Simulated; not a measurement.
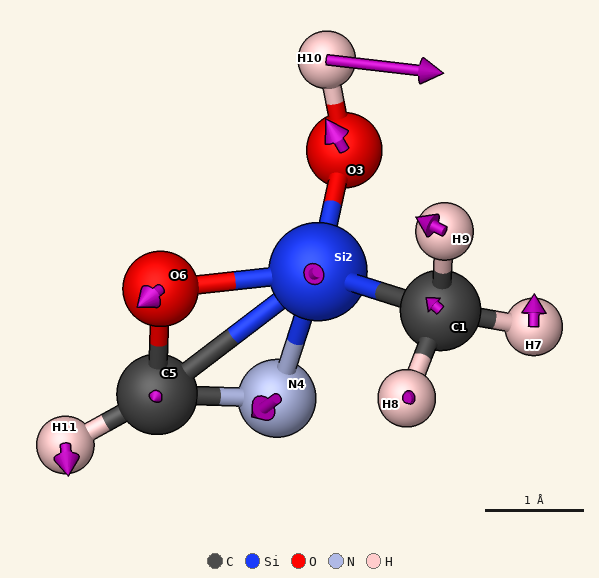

A relaxation of C$_{2}$H$_{5}$NO$_{2}$Si (coarse preliminary run). The starting structure is drawn; purple arrows show the displacements, 2 times their true length. The two geometries are superimposed by the best rigid fit.

Style: ball-and-stick. Shown at a tilt.

The start comes from a force field.

Method: RKS PBE-D4/def2-SVP. Settings: force threshold 0.03 eV/Å; at most 200 steps.

Which element moves most?

Hydrogen: up to 0.63 Å, against 0.25 Å for nitrogen.

Describe the change and its energy.

The energy falls by 1.266 eV in 10 accepted moves (11 points after the start). The largest force component goes from 6.1 to 0.026 eV/Å. The line search rejected the trial step at point 6 of the run, counted from 0. The largest move after the best rigid fit is that of H10, 0.63 Å. By element the largest moves are H 0.63 Å, N 0.25 Å, O 0.20 Å, Si 0.14 Å, C 0.10 Å. Near-neighbour distances that change, for instance: Si2–O6 1.647 → 1.784 Å, Si2–N4 1.673 → 1.785 Å, C1–H7 1.043 → 1.109 Å, Si2–C5 2.137 → 2.079 Å. Among the angles between lasting bonds that change: N4–C5–O6 101.9° → 116.4°, N4–C5–H11 139.8° → 127.5°, C1–Si2–O6 121.1° → 111.8°. Among other motions, torsion angles change about Si2–O3 by about 50°.

Run time: a run of the calculation behind this (11 atoms in its input) took 15 s of wall time on 4 threads of Arm Neoverse V2. The command was `dft run in.yaml --threads 4 --pin off --events-out ev --progress --plain --max-ram 10444MiB`. The host was shared, so the time is rough. The program was a development build.
